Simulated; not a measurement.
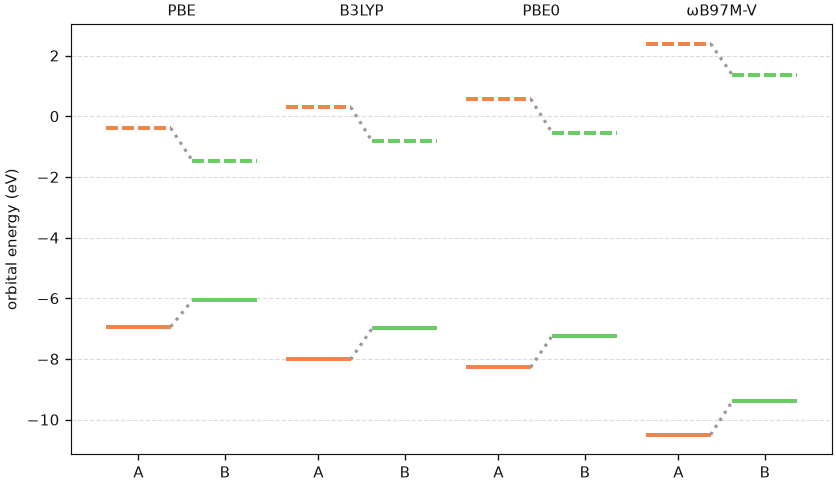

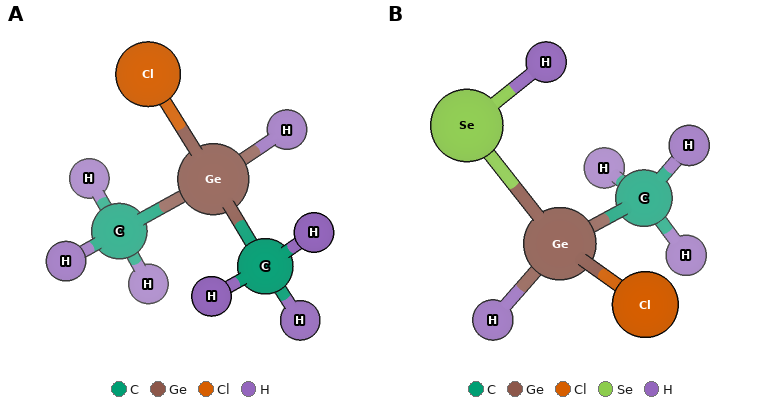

One change: A, C₂H₇ClGe (SMILES [CH3][GeH]([CH3])[Cl]), becomes B, CH₅ClGeSe (SMILES [CH3][Ge@@H]([Cl])[SeH]). CH₃ on Ge is replaced by SeH. HOMO (solid) and LUMO (dashed) computed in def2-TZVPP at PBE0-D4/def2-TZVP geometries, both minima by their frequencies, gas phase. Empty levels above zero depend strongly on the basis.

Question: What does the change do to HOMO and LUMO?

Answer: PBE: the HOMO rises by 0.87 eV, the LUMO falls by 1.07 eV, and the separation goes from 6.55 to 4.61 eV. B3LYP: the HOMO rises by 1.03 eV, the LUMO falls by 1.13 eV, and the separation goes from 8.32 to 6.15 eV. PBE0: the HOMO rises by 1.04 eV, the LUMO falls by 1.12 eV, and the separation goes from 8.85 to 6.68 eV. ωB97M-V: the HOMO rises by 1.10 eV, the LUMO falls by 1.03 eV, and the separation goes from 12.89 to 10.76 eV.

Question: Do the functionals agree on the effect?

Answer: They agree on the direction for both levels; the HOMO shift lies between 0.87 and 1.10 eV and the LUMO shift between −1.13 and −1.03 eV, while the separations themselves differ by up to 6.3 eV between functionals.
